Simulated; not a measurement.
# Simulated STM of Pd(100)-(2x1)-Na surface alloy, part 2 of 3

Wanted: filled- and empty-state images of Pd(100)-(2x1)-Na surface alloy.

Plane-wave DFT, r2SCAN, built-in PAW (the session's first sound run).

So far, work function, upper face (eV): step 2 (relaxation) 3.41.

## (3) Images and spectra

This step: plane-wave DFT, r2SCAN, built-in PAW; Tersoff-Hamann images.

In the Tersoff-Hamann model the current follows the density of the states between the Fermi level and the bias, at the tip's place. That density is a faint tail, so the mesh is dense, empty bands are added and converged tightly, and narrow windows give the spectrum.

input.yaml reads:

```yaml
crystal:
  lattice:
    - [5.5012907576, 0.0, 0.0]
    - [0.0, 2.7506453788, 0.0]
    - [0.0, 0.0, 23.567]
  atoms:
    - { symbol: Pd, position: [0.25, 0.5, 0.3606738236] }
    - { symbol: Pd, position: [0.75, 0.5, 0.3606738236] }
    - { symbol: Pd, position: [0.0, 0.0, 0.4432044808] }
    - { symbol: Pd, position: [0.5, 0.0, 0.4432044808] }
    - { symbol: Pd, position: [0.2550349973, 0.5, 0.5269510457] }
    - { symbol: Pd, position: [0.7449650027, 0.5, 0.5269510457] }
    - { symbol: Pd, position: [0.0, 0.0, 0.6068858546] }
    - { symbol: Na, position: [0.5, 0.0, 0.6257983104] }
kpoints:
  mp_grid: { grid: [12, 22, 1] }
hamiltonian:
  xc: r2scan
scf:
  occupations: { method: fermi_dirac, width: 0.05 }
  convergence: { dr2_threshold: 1.0e-09 }
  n_extra_bands: 18
efield:
  axis: 3
  dipole_correction: true
  ramp_position: 0.97
  ramp_width: 0.06
output:
  band_densities:
    - { e_range: [-0.2, 0] }
    - { e_range: [-0.7, 0] }
    - { e_range: [-1.5, 0] }
    - { e_range: [0, 0.2] }
    - { e_range: [0, 0.7] }
    - { e_range: [0, 1.5] }
    - { e_range: [-2.0, -1.8] }
    - { e_range: [-1.8, -1.6] }
    - { e_range: [-1.6, -1.4] }
    - { e_range: [-1.4, -1.2] }
    - { e_range: [-1.2, -1.0] }
    - { e_range: [-1.0, -0.8] }
    - { e_range: [-0.8, -0.6] }
    - { e_range: [-0.6, -0.4] }
    - { e_range: [-0.4, -0.2] }
    - { e_range: [0.2, 0.4] }
    - { e_range: [0.4, 0.6] }
    - { e_range: [0.6, 0.8] }
    - { e_range: [0.8, 1.0] }
    - { e_range: [1.0, 1.2] }
    - { e_range: [1.2, 1.4] }
    - { e_range: [1.4, 1.6] }
    - { e_range: [1.6, 1.8] }
    - { e_range: [1.8, 2.0] }
  band_residual_tolerance: 0.0001
  dos: { projected: true, e_range: [-5, 4] }
  write_potential: true
  write_density: true
  volumetric_format: npy
```

Command:

```console
> dft run input.yaml --threads 4 --pin off --max-ram 6144MiB --backend cpu --events-out ev --progress --plain --runs-dir out
```

Numbers of over 12 decimals in the logs are rounded to 6 here.

Log:

```text
[...]
Crystal: 8 atoms, lattice volume = 356.618 Å³
Basis set: ecut = 500 eV, 8955 PW (Γ), exchange–correlation on 180×96×720 points (64 copies of the dense FFT grid, shifted against one another)
Bands: 86, of which v1, the nominal top of the filled ones, is band 68 counted from 1 (67 counted from 0)
Symmetry: 4 space group operations
[...]
k-points: 84 of 264
[...]
SCF iter   1: F=—  HF=-50386.543325 eV  |F-HF|=—  |Δ(HF+E_count)|=         —  Δρ=1.27e-2  dr2=8.22e-1  dr2_τ=7.38e-2  ethr=1.77e-3  p=0.109 e·Å  D=5.54e-2 V/Å  ΔV_dip=-1.31 eV  dr2_dipole=6.38e-2  V_vac-E_F(+/−)=3.92/5.23 eV  ⟨swp⟩=7.6  Hψ=32058  notcnv=0  defer=488
[...]
SCF iter  20: F=-50386.596651 eV  HF=-50386.596651 eV  |F-HF|=3.49e-10  |Δ(HF+E_count)|=   1.61e-9  Δρ=1.51e-7  dr2=2.83e-10  dr2_τ=5.80e-12  ethr=1.00e-12  p=0.140 e·Å  D=7.10e-2 V/Å  ΔV_dip=-1.67 eV  dr2_dipole=2.71e-15  V_vac-E_F(+/−)=3.43/5.11 eV  ⟨swp⟩=8.5  Hψ=24416  notcnv=0
SCF 1 converged in 20 iterations: F = -50386.596651 eV  dr2 = 2.83e-10
[...]
SCF converged after 20 iterations
[...]
Free energy (F): -50386.596651 eV
[...]
Internal energy: -50386.474758 eV  (E = F + TS)
E sigma→0 (E₀):  -50386.535705 eV
Entropy (-TS):   -0.121892 eV (-15.237 meV/atom)
Fermi energy:    3.127984 eV
Dipole field:    D = 0.071023 V/Å  (p = 0.139972 e·Å, saw-weighted, corrected)
Work function:   Φ+ = 3.4336 eV   Φ− = 5.1074 eV
[...]
--- Band table (eV; the first three rows and the last of 84) ---
  k-point 0: bands = [... 64 lower, 2.7562, 2.8886, 3.0414, 3.1093, 3.1366, 3.2666, 4.0656, 4.7820, ... 14 higher]
  k-point 1: bands = [... 64 lower, 2.7740, 2.7751, 2.9970, 3.0574, 3.1548, 3.1685, 4.1852, 4.9466, ... 14 higher]
  k-point 2: bands = [... 64 lower, 2.6983, 2.7522, 2.9656, 2.9788, 3.0013, 3.2130, 4.4624, 5.3147, ... 14 higher]
  k-point 83: bands = [... 64 lower, 3.0868, 3.1678, 3.2219, 6.2170, 6.5422, 6.8026, 6.8842, 7.3481, ... 14 higher]
--- Band densities, each state counted as filled ---
  window                                       electrons  max residual (eV)  cut levels
  e_range: [-0.2, 0]                            3.621212             1.6e-6           0
  e_range: [-0.7, 0]                           11.303030             1.6e-6           0
  e_range: [-1.5, 0]                           24.303030             2.1e-6           0
  e_range: [0, 0.2]                             2.068182             3.6e-6           0
  e_range: [0, 0.7]                             3.492424             3.5e-5           0
  e_range: [0, 1.5]                             5.128788             5.0e-5           0
  e_range: [-2, -1.8]                           2.545455             1.8e-6           0
  e_range: [-1.8, -1.6]                         2.818182             1.7e-6           0
  e_range: [-1.6, -1.4]                         3.401515             2.1e-6           0
  e_range: [-1.4, -1.2]                         2.984848             1.7e-6           0
  e_range: [-1.2, -1]                           3.136364             1.4e-6           0
  e_range: [-1, -0.8]                           3.310606             1.6e-6           0
  e_range: [-0.8, -0.6]                         3.674242             1.5e-6           0
  e_range: [-0.6, -0.4]                         3.189394             1.5e-6           0
  e_range: [-0.4, -0.2]                         2.696970             1.0e-6           0
  e_range: [0.2, 0.4]                           0.810606             4.2e-6           0
  e_range: [0.4, 0.6]                           0.424242             2.6e-5           0
  e_range: [0.6, 0.8]                           0.371212             3.5e-5           0
  e_range: [0.8, 1]                             0.484848             4.9e-5           0
  e_range: [1, 1.2]                             0.333333             4.5e-5           0
  e_range: [1.2, 1.4]                           0.439394             4.9e-5           0
  e_range: [1.4, 1.6]                           0.454545             5.0e-5           0
  e_range: [1.6, 1.8]                           0.537879             4.8e-5           0
  e_range: [1.8, 2]                             0.424242             4.8e-5           0
```

It took 5.7 min on 4 threads of Arm Neoverse V1, shared host; peak memory 3.9 GiB; 23 min of CPU time.

Numbers from this step:

| Quantity | Value |
| --- | --- |
| energy at zero smearing | -50386.5357 eV |
| work function, upper face | 3.434 eV |
| work function, lower face | 5.107 eV |
| dipole along the normal | 0.1400 e·Å |
| decay constant at -0.2 V | 0.9769 Å⁻¹ |
| decay constant at -0.7 V | 1.034 Å⁻¹ |
| decay constant at -1.5 V | 1.057 Å⁻¹ |
| decay constant at +0.2 V | 0.9487 Å⁻¹ |
| decay constant at +0.7 V | 0.9364 Å⁻¹ |
| decay constant at +1.5 V | 0.8092 Å⁻¹ |
| step between the vacuum levels | -1.674 eV |

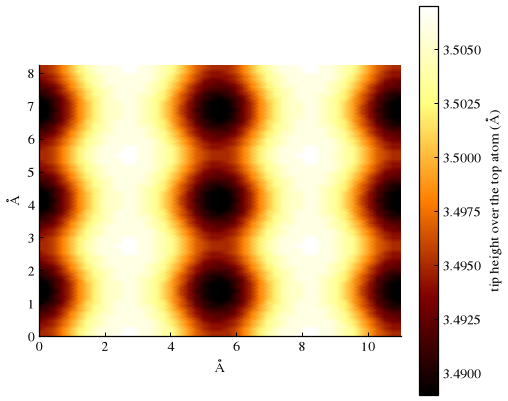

Tip height over the top atom over a1 and a2. Constant current at the density 3.908e-05 e/Å^3, sample bias +0.2 V. The cell is repeated, with its origin at the lower left corner.

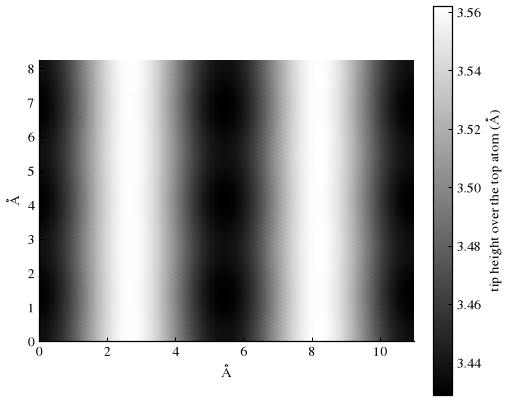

Tip height over the top atom over a1 and a2. Constant current at the density 6.187e-04 e/Å^3, sample bias +1.5 V. The cell is repeated, with its origin at the lower left corner.

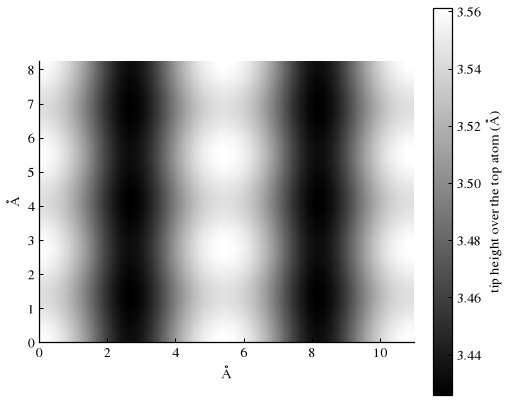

Tip height over the top atom over a1 and a2. Constant current at the density 1.091e-04 e/Å^3, sample bias -0.7 V. The cell is repeated, with its origin at the lower left corner.

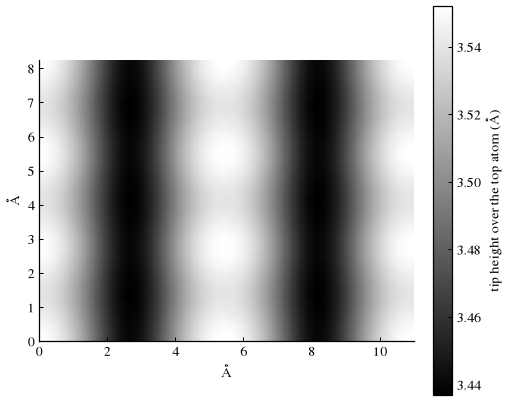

Tip height over the top atom over a1 and a2. Constant current at the density 1.726e-04 e/Å^3, sample bias -1.5 V. The cell is repeated, with its origin at the lower left corner.

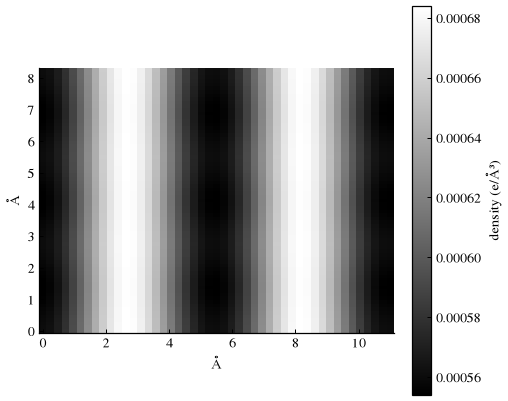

Density over a1 and a2. Constant height 3.5 Å over the top atom, sample bias +1.5 V. The cell is repeated, with its origin at the lower left corner.

Table of local density of states 4 A over the top atom by energy, zero at the Fermi level; values in e/(Å³ eV):

| energy (eV) | mean over the cell | over Na (atom 8) | over Pd (atom 7) |
| --- | --- | --- | --- |
| -1.90 | 4.7e-6 | 4.2e-6 | 4.7e-6 |
| -1.70 | 5.4e-6 | 4.8e-6 | 5.8e-6 |
| -1.50 | 7.4e-6 | 8.1e-6 | 6.8e-6 |
| -1.30 | 1.1e-5 | 1.2e-5 | 1.0e-5 |
| -1.10 | 2.8e-5 | 2.9e-5 | 2.7e-5 |
| -0.90 | 4.7e-5 | 4.5e-5 | 4.9e-5 |
| -0.70 | 5.4e-5 | 4.2e-5 | 6.6e-5 |
| -0.50 | 5.0e-5 | 4.7e-5 | 5.3e-5 |
| -0.30 | 3.4e-5 | 3.0e-5 | 3.8e-5 |
| -0.10 | 7.4e-5 | 6.7e-5 | 8.2e-5 |
| 0.10 | 7.6e-5 | 7.8e-5 | 7.5e-5 |
| 0.30 | 9.7e-5 | 9.8e-5 | 9.5e-5 |
| 0.50 | 8.7e-5 | 8.1e-5 | 9.4e-5 |
| 0.70 | 6.8e-5 | 7.2e-5 | 6.4e-5 |
| 0.90 | 2.1e-4 | 2.2e-4 | 2.0e-4 |
| 1.10 | 2.6e-4 | 3.0e-4 | 2.2e-4 |
| 1.30 | 3.7e-4 | 4.3e-4 | 3.2e-4 |
| 1.50 | 5.4e-4 | 5.7e-4 | 5.0e-4 |
| 1.70 | 3.9e-4 | 4.4e-4 | 3.4e-4 |
| 1.90 | 5.2e-4 | 6.1e-4 | 4.4e-4 |

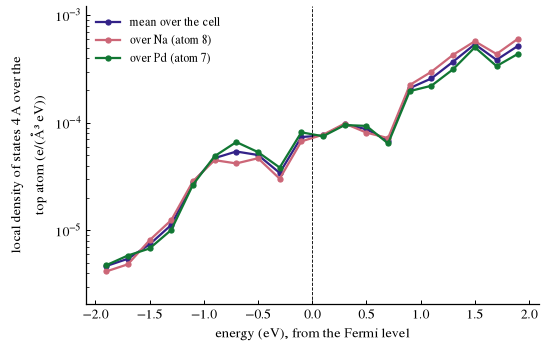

Local density of states 4 A over the top atom, plotted against energy.

States from 0 to 0.2 eV. The planar mean of the window's density by height over the top atom:

| height over the top atom (Å) | planar mean of the window's density (e/Å³) |
| --- | --- |
| 1.50 | 0.00101 |
| 1.75 | 7.2e-4 |
| 2.00 | 5.0e-4 |
| 2.25 | 3.4e-4 |
| 2.50 | 2.3e-4 |
| 2.75 | 1.5e-4 |
| 3.00 | 9.7e-5 |
| 3.25 | 6.2e-5 |
| 3.50 | 3.9e-5 |
| 3.75 | 2.4e-5 |
| 4.00 | 1.5e-5 |
| 4.25 | 9.4e-6 |
| 4.50 | 5.8e-6 |
| 4.75 | 3.6e-6 |
| 5.00 | 2.2e-6 |
| 5.25 | 1.3e-6 |
| 5.50 | 8.2e-7 |
| 5.75 | 5.0e-7 |
| 6.00 | 3.0e-7 |
| 6.25 | 1.8e-7 |
| 6.50 | 1.1e-7 |
| 6.75 | 6.8e-8 |
| 7.00 | 4.2e-8 |

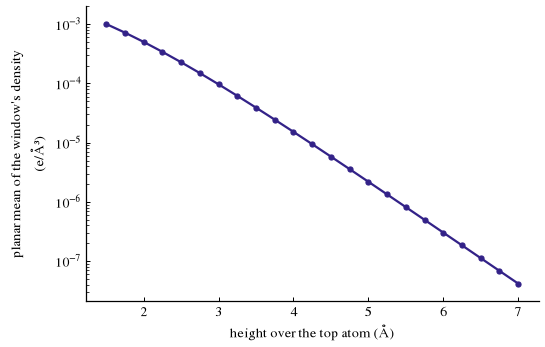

Planar mean of the window's density, plotted against height over the top atom.

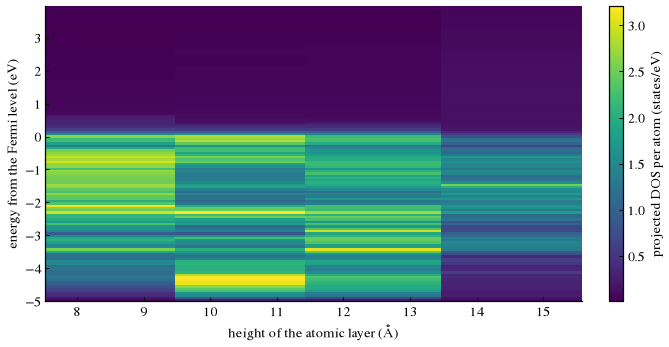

Projected DOS per atom over height of the atomic layer and energy from the Fermi level. Layers: Pd2 Pd2 Pd2 NaPd from below.

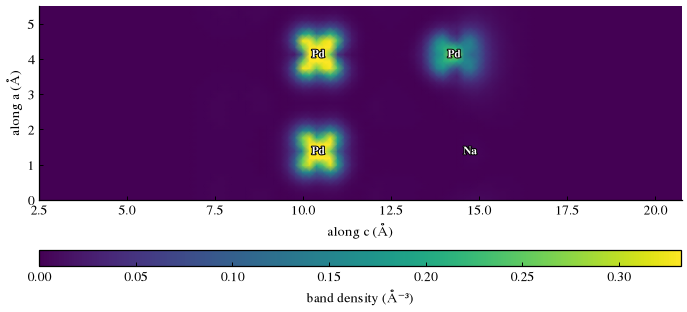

Band density in the ca plane at fractional y = 0.000, with atoms of Pd and Na within 0.2 Å of it. The map starts off the cell's origin, so that atoms lie inside it. The far vacuum is left out of the map.

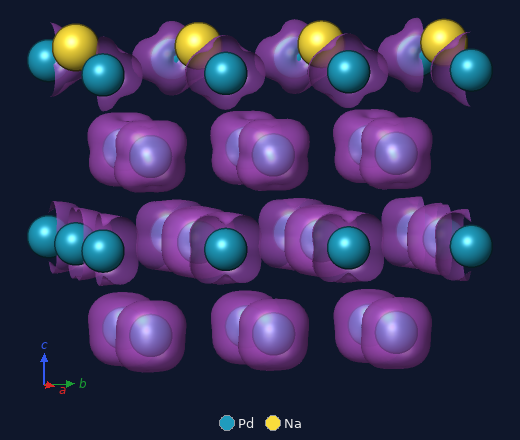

Surface of band density = 0.06 Å⁻³, which holds about 70 % of the integral of its size. 1×3×1 cells are drawn.

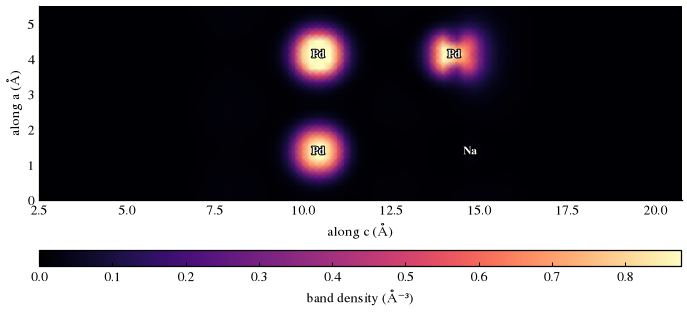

Band density in the ca plane at fractional y = 0.000, with atoms of Pd and Na within 0.2 Å of it. The map starts off the cell's origin, so that atoms lie inside it. The far vacuum is left out of the map.

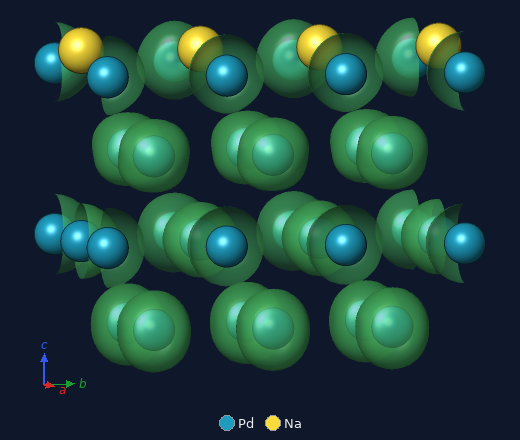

Surface of band density = 0.16 Å⁻³, which holds about 70 % of the integral of its size. 1×3×1 cells are drawn.

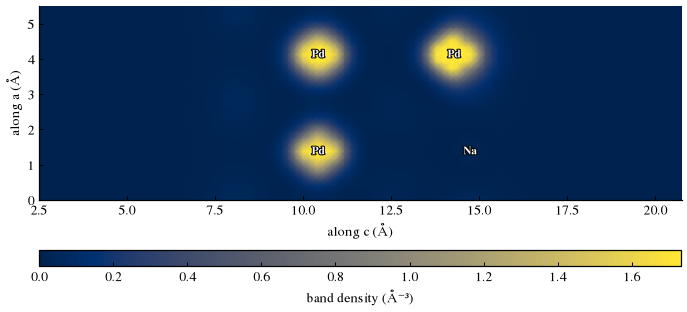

Band density in the ca plane at fractional y = 0.000, with atoms of Pd and Na within 0.2 Å of it. The map starts off the cell's origin, so that atoms lie inside it. The far vacuum is left out of the map.

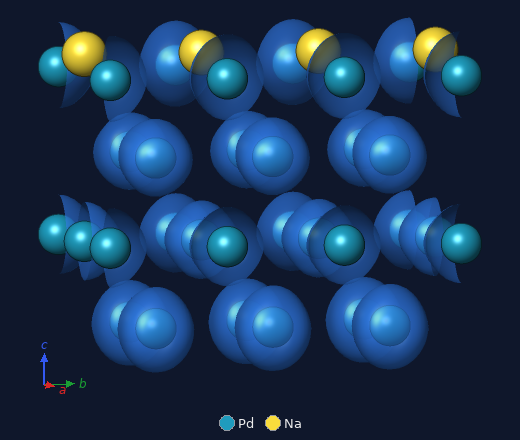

Surface of band density = 0.31 Å⁻³, which holds about 70 % of the integral of its size. 1×3×1 cells are drawn.

By hand: a state at energy E under a flat barrier decays with κ = 0.512 √(barrier in eV) Å⁻¹. For the window at +0.2 V the mean barrier is 3.43 − (+0.10) = 3.33 eV, so κ = 0.94 Å⁻¹ for states at the zone centre; the fit gives 0.95 Å⁻¹. The two agree.

Over the biases and setpoints the corrugation runs from 0.0085 to 0.14 Å.

## (4) Another functional: hamiltonian.xc = "rpbe"

This step: plane-wave DFT, RPBE, built-in PAW; Tersoff-Hamann images, but for the change named below.

The geometry is kept and the functional is RPBE; other changes against the main runs: but for the change named below files and cutoff 500 → 420.

input.yaml, the sections that differ from step 3:

```yaml
hamiltonian:
  xc: rpbe
output:
  band_densities: [{ e_range: [-0.7, 0] }, { e_range: [0, 0.7] }]
  write_potential: true
  write_density: true
  volumetric_format: npy
# crystal, kpoints, scf, efield: as in step 3
```

Log:

```text
[...]
Crystal: 8 atoms, lattice volume = 356.618 Å³
Basis set: ecut = 420 eV, 7001 PW (Γ)
Bands: 86, of which v1, the nominal top of the filled ones, is band 68 counted from 1 (67 counted from 0)
Symmetry: 4 space group operations
[...]
k-points: 84 of 264
[...]
SCF iter   1: F=—  HF=-50351.437579 eV  |F-HF|=—  |Δ(HF+E_count)|=         —  Δρ=7.51e-3  dr2=7.28e-1  ethr=1.77e-3  p=0.109 e·Å  D=5.54e-2 V/Å  ΔV_dip=-1.31 eV  dr2_dipole=2.33e-2  V_vac-E_F(+/−)=3.52/4.83 eV  ⟨swp⟩=7.8  Hψ=31252  notcnv=0  defer=436
[...]
SCF iter  16: F=-50351.409642 eV  HF=-50351.409642 eV  |F-HF|=1.60e-10  |Δ(HF+E_count)|=  1.31e-10  Δρ=1.74e-7  dr2=2.19e-10  ethr=1.00e-12  p=0.137 e·Å  D=6.93e-2 V/Å  ΔV_dip=-1.63 eV  dr2_dipole=7.59e-12  V_vac-E_F(+/−)=3.29/4.92 eV  ⟨swp⟩=15.9  Hψ=27747  notcnv=0
SCF 1 converged in 16 iterations: F = -50351.409642 eV  dr2 = 2.19e-10
[...]
SCF converged after 16 iterations
Free energy (F): -50351.409642 eV
[...]
Internal energy: -50351.279063 eV  (E = F + TS)
E sigma→0 (E₀):  -50351.344352 eV
Entropy (-TS):   -0.130579 eV (-16.322 meV/atom)
Fermi energy:    3.342525 eV
Dipole field:    D = 0.069350 V/Å  (p = 0.136675 e·Å, saw-weighted, corrected)
Work function:   Φ+ = 3.2889 eV   Φ− = 4.9233 eV
[...]
--- Band table (eV; the first three rows and the last of 84) ---
  k-point 0: bands = [... 64 lower, 3.0157, 3.1184, 3.2941, 3.3453, 3.3553, 3.4780, 4.1716, 4.7734, ... 14 higher]
  k-point 1: bands = [... 64 lower, 2.9980, 3.0136, 3.2368, 3.3055, 3.3645, 3.3871, 4.2927, 4.9437, ... 14 higher]
  k-point 2: bands = [... 64 lower, 2.9089, 2.9954, 3.1830, 3.2091, 3.2412, 3.4313, 4.5641, 5.3191, ... 14 higher]
  k-point 83: bands = [... 64 lower, 3.3128, 3.3808, 3.4346, 6.2556, 6.4968, 6.7644, 6.8531, 7.2868, ... 14 higher]
--- Band densities, each state counted as filled ---
  window                                       electrons  max residual (eV)  cut levels
  e_range: [-0.7, 0]                           11.939394             4.6e-6           0
  e_range: [0, 0.7]                             3.742424             3.6e-4           0
```

It took 1.7 min on 4 threads; peak memory 2.7 GiB; 6.9 min of CPU time.

This step gave:

- energy at zero smearing: -50351.3444 eV
- work function, upper face: 3.289 eV
- work function, lower face: 4.923 eV
- dipole along the normal: 0.1367 e·Å
- decay constant at -0.7 V: 0.9655 Å⁻¹
- decay constant at +0.7 V: 0.8753 Å⁻¹
- step between the vacuum levels: -1.634 eV

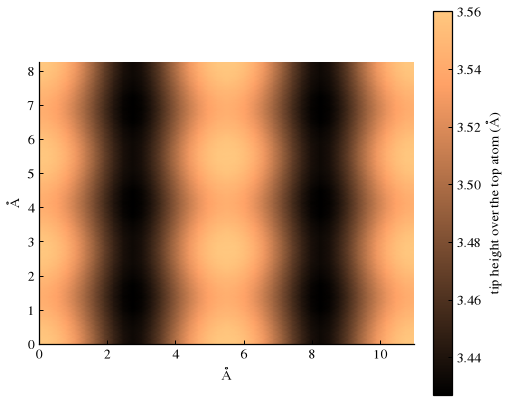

Tip height over the top atom over a1 and a2. Constant current at the density 1.348e-04 e/Å^3, sample bias -0.7 V. The cell is repeated, with its origin at the lower left corner.

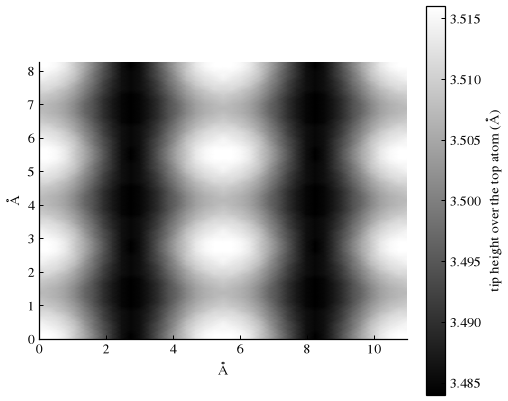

Tip height over the top atom over a1 and a2. Constant current at the density 1.666e-04 e/Å^3, sample bias +0.7 V. The cell is repeated, with its origin at the lower left corner.

The work function comes to 3.29 eV, -0.14 eV from the first level.

(Continued in part 3 of 3.)

[Logs are printed without paths, hosts, clocks, repeated set-up lines and the standing remarks that a program may print on its own settings, such as how far it seeks lower states.]

[Hosts, paths, dates, database ids (printed as entryN), source tags and the programs' standing remarks are cut or masked in the printed files.]
